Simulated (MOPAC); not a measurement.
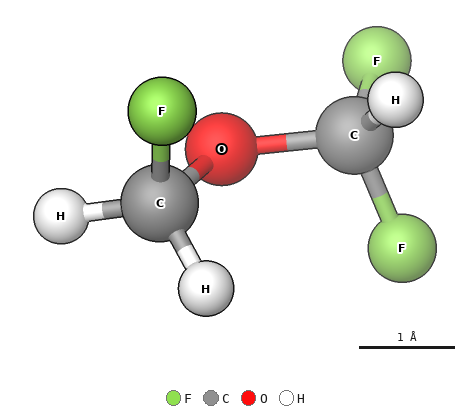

Fig. 1: The structure as given in the input (ball-and-stick view, seen at a tilt). Bond lengths as drawn: C–F 1.34 to 1.36 Å, C–H 1.10 to 1.11 Å and C–O 1.41 to 1.42 Å.

# Frequency calculation, with input and output: C2H3F3O (part 1 of 2)

C2H3F3O, SMILES FCOC(F)F, computed with PM6-DH+, closed shell, dispersion DH+ (MOPAC 23.2.5).

The geometry was optimised with PM6-DH+.

## Input (input.mop)
```
PM6-DH+ THERMO(200,600,200) FORCE AUX(PRECISION=6) T=10M THREADS=1
C2H3F3O charge 0
FCOC(F)F
F      0.618309 1    -1.812378 1    -0.038061 1
C      0.252766 1    -0.821761 1    -0.898039 1
O     -0.694240 1    -0.045854 1    -0.182419 1
C     -0.225430 1     0.792945 1     0.851934 1
F      0.176471 1     1.930196 1     0.247155 1
F     -1.364603 1     1.143870 1     1.466417 1
H      1.150923 1    -0.259700 1    -1.201475 1
H     -0.345462 1    -1.251378 1    -1.726679 1
H      0.536895 1     0.377720 1     1.534966 1
```

Launched with:
```bash
mopac input.mop
```

## Log
```
MOPAC v23.2.5
PM6-DH+ CALCULATION RESULTS

 *  PM6-DH+    - CORRECT DISPERSION AND HYDROGEN BOND TERMS USING PM6-DH+
 *  FORCE      - FORCE CALCULATION SPECIFIED
 *  THREADS=1  - MULTI-THREADING NOT USED
 *  AUX        - OUTPUT AUXILIARY INFORMATION
 *  THERMO     - THERMODYNAMIC QUANTITIES TO BE CALCULATED
PM6-DH+ THERMO(200,600,200) FORCE AUX(PRECISION=6) T=10M THREADS=1
 C2H3F3O charge 0
 FCOC(F)F
   ATOM   CHEMICAL          X               Y               Z
  NUMBER   SYMBOL      (ANGSTROMS)     (ANGSTROMS)     (ANGSTROMS)

     1       F          0.61830900  *  -1.81237800  *  -0.03806100  *
     2       C          0.25276600  *  -0.82176100  *  -0.89803900  *
     3       O         -0.69424000  *  -0.04585400  *  -0.18241900  *
     4       C         -0.22543000  *   0.79294500  *   0.85193400  *
     5       F          0.17647100  *   1.93019600  *   0.24715500  *
     6       F         -1.36460300  *   1.14387000  *   1.46641700  *
     7       H          1.15092300  *  -0.25970000  *  -1.20147500  *
     8       H         -0.34546200  *  -1.25137800  *  -1.72667900  *
     9       H          0.53689500  *   0.37772000  *   1.53496600  *

          CARTESIAN COORDINATES

    NO.       ATOM           X           Y           Z

     1         F          0.6183     -1.8124     -0.0381
     2         C          0.2528     -0.8218     -0.8980
     3         O         -0.6942     -0.0459     -0.1824
     4         C         -0.2254      0.7929      0.8519
     5         F          0.1765      1.9302      0.2472
     6         F         -1.3646      1.1439      1.4664
     7         H          1.1509     -0.2597     -1.2015
     8         H         -0.3455     -1.2514     -1.7267
     9         H          0.5369      0.3777      1.5350

 "Third-Generation Hydrogen-Bonding Corrections for Semiempirical QM Methods and Force Fields"

           Empirical Formula: C2 H3 O F3  =     9 atoms

      MOLECULAR POINT GROUP   :   C1

      RHF CALCULATION, NO. OF DOUBLY OCCUPIED LEVELS = 19

          HEAT OF FORMATION =    -207.624195 KCALS/MOLE

          CARTESIAN COORDINATE DERIVATIVES

   NUMBER  ATOM         X            Y            Z

     1       F      0.001007    -0.001529     0.004394
     2       C      0.008070    -0.001304    -0.002654
     3       O     -0.002040    -0.001510    -0.001652
     4       C      0.001615     0.002114     0.001023
     5       F      0.005479    -0.000300    -0.002831
     6       F     -0.004024     0.000078     0.007823
     7       H     -0.007107    -0.007079     0.001691
     8       H     -0.000503     0.002711     0.000065
     9       H     -0.002501     0.006816    -0.007862

 DIPOLE           X         Y         Z       TOTAL
 POINT-CHG.    -0.660    -2.347     0.940     2.613
 HYBRID         0.075     0.258    -0.066     0.277
 SUM           -0.585    -2.089     0.874     2.339

          GRADIENT NORM =   0.02133

          MOLECULAR WEIGHT =  100.04

          ROTATIONAL CONSTANTS IN CM(-1)

          A =    0.24593107   B =    0.07256177   C =    0.06439770

           PRINCIPAL MOMENTS OF INERTIA IN UNITS OF 10**(-40)*GRAM-CM**2

          A =      113.8236   B =      385.7783   C =      434.6856

          ORIENTATION OF MOLECULE IN FORCE CALCULATION

    NO.       ATOM         X         Y         Z

     1          F      -1.5026   -1.4755   -0.6732
     2          C      -0.1408   -1.4755   -0.6732
     3          O       0.2259   -0.1056   -0.6732
     4          C       0.0570    0.6309    0.5194
     5          F       1.1583    0.3865    1.2596
     6          F       0.2300    1.8919    0.0970
     7          H       0.2186   -2.0328    0.2071
     8          H       0.2305   -1.8376   -1.6530
     9          H      -0.8810    0.4767    1.0819

    FIRST DERIVATIVES WILL BE USED IN THE CALCULATION OF SECOND DERIVATIVES

          ESTIMATED TIME TO COMPLETE CALCULATION =        0.00 SECONDS

    FOR POINT-GROUP C1   THERE ARE   1 UNIQUE SYMMETRY FUNCTIONS.

 STEP:   1 TIME =     0.00 SECS, INTEGRAL =      0.00 TIME LEFT:    600.00
 STEP:   2 TIME =     0.00 SECS, INTEGRAL =      0.00 TIME LEFT:    600.00
 STEP:   3 TIME =     0.00 SECS, INTEGRAL =      0.00 TIME LEFT:    600.00
 STEP:   4 TIME =     0.01 SECS, INTEGRAL =      0.01 TIME LEFT:    599.99
 STEP:   5 TIME =     0.00 SECS, INTEGRAL =      0.01 TIME LEFT:    599.99
 STEP:   6 TIME =     0.00 SECS, INTEGRAL =      0.01 TIME LEFT:    599.99
 STEP:   7 TIME =     0.00 SECS, INTEGRAL =      0.01 TIME LEFT:    599.99
 STEP:   8 TIME =     0.01 SECS, INTEGRAL =      0.02 TIME LEFT:    599.98
 STEP:   9 TIME =     0.00 SECS, INTEGRAL =      0.02 TIME LEFT:    599.98
 STEP:  10 TIME =     0.00 SECS, INTEGRAL =      0.02 TIME LEFT:    599.98
 STEP:  11 TIME =     0.00 SECS, INTEGRAL =      0.02 TIME LEFT:    599.98
 STEP:  12 TIME =     0.01 SECS, INTEGRAL =      0.02 TIME LEFT:    599.98
 STEP:  13 TIME =     0.00 SECS, INTEGRAL =      0.02 TIME LEFT:    599.98
 STEP:  14 TIME =     0.00 SECS, INTEGRAL =      0.02 TIME LEFT:    599.98
 STEP:  15 TIME =     0.01 SECS, INTEGRAL =      0.03 TIME LEFT:    599.97
 STEP:  16 TIME =     0.00 SECS, INTEGRAL =      0.03 TIME LEFT:    599.97
 STEP:  17 TIME =     0.00 SECS, INTEGRAL =      0.03 TIME LEFT:    599.97
 STEP:  18 TIME =     0.00 SECS, INTEGRAL =      0.03 TIME LEFT:    599.97
 STEP:  19 TIME =     0.00 SECS, INTEGRAL =      0.03 TIME LEFT:    599.97
 STEP:  20 TIME =     0.01 SECS, INTEGRAL =      0.04 TIME LEFT:    599.96
 STEP:  21 TIME =     0.00 SECS, INTEGRAL =      0.04 TIME LEFT:    599.96
 STEP:  22 TIME =     0.00 SECS, INTEGRAL =      0.04 TIME LEFT:    599.96
 STEP:  23 TIME =     0.00 SECS, INTEGRAL =      0.04 TIME LEFT:    599.96
 STEP:  24 TIME =     0.01 SECS, INTEGRAL =      0.05 TIME LEFT:    599.95
 STEP:  25 TIME =     0.00 SECS, INTEGRAL =      0.05 TIME LEFT:    599.95
 STEP:  26 TIME =     0.00 SECS, INTEGRAL =      0.05 TIME LEFT:    599.95
 STEP:  27 TIME =     0.00 SECS, INTEGRAL =      0.05 TIME LEFT:    599.95

(To convert to Hartree/Bohr^2, multiply by (10^(-21) x N x a0^2)/(4.184 x 627.51) =  0.0642)

           FORCE MATRIX IN MILLIDYNES/ANGSTROM

                  F  1       C  2       O  3       C  4       F  5       F  6
 ------------------------------------------------------------------------------
     F    1   7.100331
     C    2   5.410868  12.039444
     O    3   1.312458   3.873373   9.941827
     C    4   0.150024   1.091249   4.053786  13.703985
     F    5   0.021491   0.121939   1.270818   5.503367   7.561968
     F    6   0.022059   0.170665   1.477998   5.888126   1.489376   8.076896
     H    7   0.720958   3.284536   0.692069   0.097965   0.021974   0.013598
     H    8   0.691696   3.265272   0.757242   0.104340   0.012847   0.041415
     H    9   0.035398   0.084992   0.612982   3.138948   0.649619   0.647330

                  H  7       H  8       H  9
 ------------------------------------------
     H    7   4.085140
     H    8   0.373429   4.107544
     H    9   0.005259   0.008021   4.011521

          HEAT OF FORMATION =    -207.624195 KCALS/MOLE

          ZERO POINT ENERGY      33.190 KCAL/MOL

           NORMAL COORDINATE ANALYSIS (Total motion = 1 Angstrom)

   Root No.       1         2         3         4         5         6         7         8

                 1 A       2 A       3 A       4 A       5 A       6 A       7 A       8 A

                  37.6     118.1     251.7     385.5     476.6     501.0     624.8     978.7

   x  F    1    0.0374    0.0042    0.0294   -0.0655   -0.0060    0.0538    0.0246    0.0028
   y  F    1   -0.0682    0.0737    0.0627   -0.0876   -0.0212    0.0802    0.0390    0.0021
   z  F    1    0.0848    0.0924    0.0197   -0.0000   -0.0040    0.0027   -0.0041   -0.0163
   x  C    2    0.0374    0.0042    0.0305   -0.0640   -0.0101    0.0467    0.0148    0.0019
   y  C    2    0.0322   -0.0017   -0.0024   -0.0299   -0.0216   -0.1003   -0.1219    0.0503
   z  C    2   -0.0386   -0.0876    0.0956   -0.0045   -0.0174   -0.0213   -0.0238    0.0888
   x  O    3   -0.0605    0.0943    0.0299    0.0871    0.0855   -0.0856   -0.0918   -0.0204
   y  O    3    0.0581   -0.0262    0.0052   -0.0385   -0.0493   -0.0666   -0.0608   -0.0138
   z  O    3   -0.0476   -0.0202   -0.0577   -0.0734    0.1255    0.0283   -0.0195    0.0232
   x  C    4   -0.0333   -0.0050   -0.0152    0.0290   -0.0441   -0.0999    0.1066    0.0373
   y  C    4    0.0400   -0.0382   -0.0088   -0.0022    0.0798   -0.0311    0.0447   -0.0297
   z  C    4   -0.0323   -0.0263   -0.0484   -0.0892    0.0142   -0.0036   -0.0478   -0.0734
   x  F    5   -0.0876   -0.0376   -0.0245   -0.0133   -0.0141   -0.0274    0.0167   -0.0106
   y  F    5   -0.0724    0.0089   -0.0708    0.0796   -0.0645    0.0947   -0.0344    0.0035
   z  F    5    0.0111    0.0350   -0.0550    0.0027   -0.0892   -0.0809    0.0749   -0.0044
   x  F    6    0.0954   -0.0414   -0.0404    0.0358   -0.0132    0.0803   -0.0468   -0.0030
   y  F    6    0.0339   -0.0298    0.0161    0.0687    0.0836   -0.0259    0.1026   -0.0138
   z  F    6    0.0017   -0.0165    0.0378    0.1250   -0.0009    0.0758   -0.0015    0.0079
   x  H    7    0.1574    0.0890   -0.0447   -0.0680   -0.0047    0.0480    0.0311    0.1362
   y  H    7    0.0410   -0.0848    0.1050    0.0147   -0.1518   -0.1502   -0.1592   -0.1515
   z  H    7   -0.0818   -0.1739    0.1954    0.0279   -0.1034   -0.0595   -0.0649   -0.1133
   x  H    8   -0.0245   -0.1385    0.0810   -0.0754   -0.0277    0.0274   -0.0195   -0.0892
   y  H    8    0.0781    0.0547   -0.1580   -0.0943    0.1285   -0.0407   -0.0576    0.3495
   z  H    8   -0.0791   -0.1624    0.1767    0.0149   -0.0866   -0.0492   -0.0608   -0.0948
   x  H    9   -0.0729   -0.0275   -0.0226   -0.0104   -0.0519   -0.0947    0.1031    0.0137
   y  H    9    0.1093   -0.0749   -0.0454   -0.0710    0.1504    0.0063    0.0835   -0.0695
   z  H    9   -0.0789   -0.0733   -0.0663   -0.1665    0.0099    0.0017   -0.0193   -0.1037

   Root No.       9        10        11        12        13        14        15        16

                 9 A      10 A      11 A      12 A      13 A      14 A      15 A      16 A

                1052.4    1107.4    1132.4    1155.3    1159.3    1187.3    1227.5    1269.9

   x  F    1    0.0036    0.0020    0.0196   -0.0801   -0.0034    0.0742   -0.0101   -0.0225
   y  F    1   -0.0011   -0.0008    0.0005    0.0027   -0.0026   -0.0068   -0.0007   -0.0034
   z  F    1    0.0263    0.0036   -0.0062    0.0003    0.0010    0.0013    0.0001   -0.0000
   x  C    2    0.0002   -0.0141   -0.0129    0.1286    0.0154   -0.0602    0.0074    0.0889
   y  C    2    0.0425   -0.0379    0.0514    0.0741    0.0288    0.0559   -0.0624   -0.0267
   z  C    2   -0.0544    0.0096   -0.0273    0.0023    0.0093    0.0095   -0.0084   -0.0048
   x  O    3   -0.0202    0.0138   -0.0157   -0.0153    0.0101   -0.0101   -0.0028   -0.0018
   y  O    3   -0.0200    0.0334   -0.0400   -0.0872   -0.0325   -0.0466    0.0704    0.0100
   z  O    3    0.0380   -0.0055    0.0460   -0.0362   -0.0435   -0.0355    0.0346    0.0076
   x  C    4    0.0271    0.0009    0.0355    0.0068    0.0495    0.0002    0.1727   -0.0096
   y  C    4   -0.0226   -0.0103   -0.0172    0.0349    0.0320    0.0286    0.0153    0.0009
   z  C    4   -0.0501   -0.0008   -0.0294    0.0750    0.0161    0.0565    0.0831   -0.0192
   x  F    5   -0.0048   -0.0364   -0.0274   -0.0107   -0.0400   -0.0015   -0.0856    0.0049
   y  F    5    0.0015    0.0016    0.0033   -0.0007    0.0121   -0.0003    0.0184   -0.0012
   z  F    5   -0.0014   -0.0099   -0.0109   -0.0063   -0.0177   -0.0026   -0.0646    0.0039
   x  F    6   -0.0027    0.0163    0.0016    0.0075   -0.0121    0.0031   -0.0071   -0.0001
   y  F    6   -0.0015    0.0220    0.0067    0.0235   -0.0412    0.0078   -0.0356   -0.0031
   z  F    6    0.0048   -0.0129    0.0034   -0.0079    0.0230   -0.0043    0.0053    0.0014
   x  H    7   -0.3048   -0.0786    0.1464    0.0970   -0.0748   -0.3006   -0.0377   -0.3029
   y  H    7    0.0220   -0.1152    0.2816   -0.0574   -0.1010   -0.1307   -0.0343    0.1313
   z  H    7    0.0826   -0.0198    0.0736   -0.0739   -0.0389    0.0013    0.0177    0.2461
   x  H    8    0.3718    0.0795   -0.1768    0.1122    0.0330   -0.2036   -0.0472   -0.2973
   y  H    8    0.0981    0.0868   -0.1876   -0.0509    0.0499   -0.0067   -0.0799    0.1527
   z  H    8    0.0749   -0.0017    0.0064    0.0372   -0.0040   -0.0409   -0.0014   -0.2093
   x  H    9    0.0029    0.2781    0.1253   -0.0104    0.1516   -0.0477   -0.0803    0.0165
   y  H    9   -0.0164   -0.3570   -0.0620   -0.2868    0.4388   -0.1455   -0.1065    0.0084
   z  H    9   -0.0747    0.3640    0.1238   -0.0484    0.3127   -0.0784   -0.3382    0.0289

   Root No.      17        18        19        20        21

                17 A      18 A      19 A      20 A      21 A

                1288.7    1305.5    2630.9    2644.1    2681.9

   x  F    1    0.0086   -0.0067   -0.0002   -0.0004    0.0026
   y  F    1    0.0063   -0.0046    0.0001    0.0003   -0.0005
   z  F    1    0.0006    0.0000   -0.0000   -0.0015   -0.0002
   x  C    2   -0.0387    0.0264   -0.0001   -0.0022    0.0221
   y  C    2   -0.0363    0.0168    0.0018    0.0097   -0.0268
   z  C    2   -0.0075   -0.0078   -0.0018   -0.0571   -0.0093
   x  O    3    0.0029   -0.0064   -0.0015   -0.0001   -0.0002
   y  O    3   -0.0307    0.0278    0.0002   -0.0010   -0.0044
   z  O    3   -0.0187    0.0324    0.0012   -0.0024   -0.0008
   x  C    4   -0.0021   -0.0129   -0.0561    0.0014   -0.0009
   y  C    4    0.1081    0.1099   -0.0099    0.0009   -0.0002
   z  C    4    0.0047   -0.0818    0.0339   -0.0002    0.0001
   x  F    5    0.0040    0.0155   -0.0021    0.0001    0.0001
   y  F    5   -0.0031   -0.0057    0.0000    0.0001   -0.0000
   z  F    5    0.0030    0.0122    0.0001    0.0000    0.0001
   x  F    6   -0.0039   -0.0063   -0.0013    0.0000    0.0000
   y  F    6   -0.0436   -0.0605   -0.0011    0.0001    0.0002
   z  F    6    0.0129    0.0196    0.0010   -0.0000    0.0001
   x  H    7    0.1321   -0.0789    0.0096    0.1781   -0.1348
   y  H    7    0.2629   -0.2160   -0.0154   -0.2722    0.2104
   z  H    7    0.1122   -0.1112    0.0243    0.3966   -0.3355
   x  H    8    0.1258   -0.0915   -0.0032   -0.1423   -0.1733
   y  H    8    0.2571   -0.2782    0.0024    0.1568    0.1862
   z  H    8   -0.0662    0.0728    0.0047    0.3423    0.4616
   x  H    9    0.0187    0.0628    0.7544   -0.0174    0.0092
   y  H    9   -0.1273   -0.1219    0.1258   -0.0022    0.0018
   z  H    9   -0.0255   -0.0064   -0.4522    0.0108   -0.0045

           MASS-WEIGHTED COORDINATE ANALYSIS (NORMAL COORDINATES)

   Root No.       1         2         3         4         5         6         7         8

                 1 A       2 A       3 A       4 A       5 A       6 A       7 A       8 A

                  37.6     118.1     251.7     385.5     476.6     501.0     624.8     978.7

   x  F    1    0.1626    0.0210    0.1568   -0.2592   -0.0264    0.2091    0.1047    0.0180
   y  F    1   -0.2963    0.3691    0.3340   -0.3469   -0.0930    0.3115    0.1658    0.0135
   z  F    1    0.3686    0.4627    0.1052   -0.0001   -0.0177    0.0103   -0.0172   -0.1050
   x  C    2    0.1292    0.0169    0.1293   -0.2015   -0.0354    0.1443    0.0502    0.0097
   y  C    2    0.1111   -0.0066   -0.0103   -0.0941   -0.0755   -0.3100   -0.4125    0.2574
   z  C    2   -0.1334   -0.3492    0.4053   -0.0143   -0.0606   -0.0657   -0.0807    0.4542
   x  O    3   -0.2414    0.4337    0.1461    0.3162    0.3447   -0.3051   -0.3587   -0.1202
   y  O    3    0.2319   -0.1206    0.0255   -0.1396   -0.1988   -0.2375   -0.2376   -0.0816
   z  O    3   -0.1898   -0.0931   -0.2821   -0.2667    0.5059    0.1011   -0.0760    0.1371
   x  C    4   -0.1152   -0.0198   -0.0646    0.0912   -0.1541   -0.3088    0.3607    0.1906
   y  C    4    0.1384   -0.1520   -0.0375   -0.0069    0.2787   -0.0960    0.1513   -0.1518
   z  C    4   -0.1118   -0.1048   -0.2053   -0.2808    0.0495   -0.0113   -0.1619   -0.3754
   x  F    5   -0.3809   -0.1886   -0.1307   -0.0527   -0.0617   -0.1065    0.0710   -0.0682
   y  F    5   -0.3149    0.0447   -0.3774    0.3149   -0.2831    0.3679   -0.1465    0.0224
   z  F    5    0.0484    0.1754   -0.2934    0.0109   -0.3916   -0.3143    0.3188   -0.0281
   x  F    6    0.4148   -0.2076   -0.2154    0.1418   -0.0580    0.3121   -0.1991   -0.0195
   y  F    6    0.1473   -0.1492    0.0858    0.2721    0.3673   -0.1007    0.4364   -0.0888
   z  F    6    0.0074   -0.0829    0.2016    0.4946   -0.0041    0.2945   -0.0062    0.0509
   x  H    7    0.1575    0.1027   -0.0549   -0.0620   -0.0048    0.0430    0.0305    0.2017
   y  H    7    0.0411   -0.0978    0.1290    0.0134   -0.1536   -0.1344   -0.1560   -0.2244
   z  H    7   -0.0819   -0.2006    0.2400    0.0254   -0.1046   -0.0533   -0.0636   -0.1678
   x  H    8   -0.0245   -0.1598    0.0995   -0.0688   -0.0281    0.0245   -0.0191   -0.1321
   y  H    8    0.0782    0.0632   -0.1940   -0.0859    0.1300   -0.0364   -0.0564    0.5176
   z  H    8   -0.0792   -0.1874    0.2170    0.0135   -0.0876   -0.0440   -0.0596   -0.1404
   x  H    9   -0.0729   -0.0318   -0.0278   -0.0095   -0.0525   -0.0848    0.1011    0.0204
   y  H    9    0.1094   -0.0864   -0.0557   -0.0647    0.1522    0.0057    0.0818   -0.1029
   z  H    9   -0.0790   -0.0846   -0.0814   -0.1518    0.0100    0.0015   -0.0189   -0.1536

   Root No.       9        10        11        12        13        14        15        16

                 9 A      10 A      11 A      12 A      13 A      14 A      15 A      16 A

                1052.4    1107.4    1132.4    1155.3    1159.3    1187.3    1227.5    1269.9
```

Cost: the MOPAC run behind this (9 atoms in its input) took 0.08 s (wall time) on one thread of Intel Xeon 6975P-C (Granite Rapids). The host was shared with other jobs, which can slow a run.
